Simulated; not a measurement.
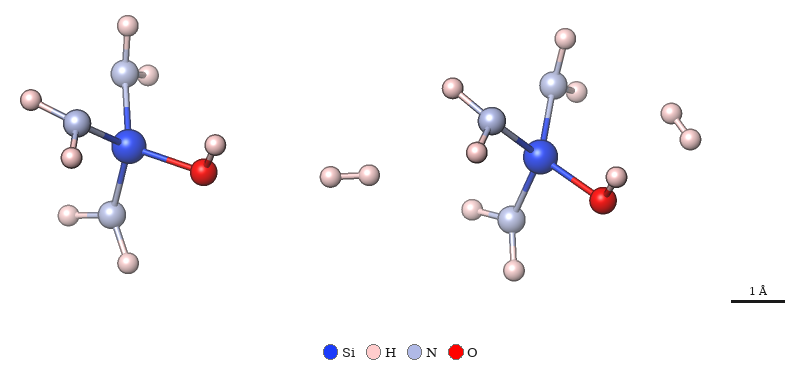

Two geometries of SiN₃H₉O, drawn at one scale. One is the start of a relaxation, the other its converged end. The picture is a ball-and-stick view, seen from a free direction.

Method: RKS PBE0/6-31G*. Set-up: no spin polarisation; force threshold 0.03 eV/Å; at most 50 steps.

Question: Which geometry has the lower energy?

Answer: The left one is the relaxed one. The run was meant to prepare an end point of a later path (reaction) calculation, from a guessed geometry; whether the relaxed structure still is that end point isn't judged here. The energy falls by 30.9 kJ/mol in 29 accepted moves (33 points after the start). Largest force component: 1.2 eV/Å at the start, 0.009 eV/Å at the end. The line search rejected the trial steps at points 7, 11, 14, 17 of the run, counted from 0. The forces were under the threshold at step 18 (counted from 0), but the run went on from there. The largest move after the best rigid fit is that of an H atom, 2.24 Å. By element the largest moves are H 2.24 Å, N 0.60 Å, O 0.57 Å, Si 0.30 Å. Some distances before and after: H–H 0.709 → 0.746 Å, O–Si 1.673 → 1.669 Å. Among the angles between lasting bonds that change: N–Si–O 125.5° → 121.4°.

Limits of the set-up: the start holds two separate molecules, 2.2 Å apart at their closest, whose relative position is a soft coordinate and is computed without a dispersion correction.

Time and hardware: the PBE0/6-31G* relaxation behind this (14 atoms in its input) took 44 s of wall time on 2 threads of AMD EPYC 9R45 (Zen 5), with a peak memory of 0.24 GiB. Launch command: `dft run input.yaml --threads 2 --pin off --max-ram 3072MiB --backend cpu --events-out ev --progress --plain --runs-dir out`. The host was shared with other jobs. The program was a development build.
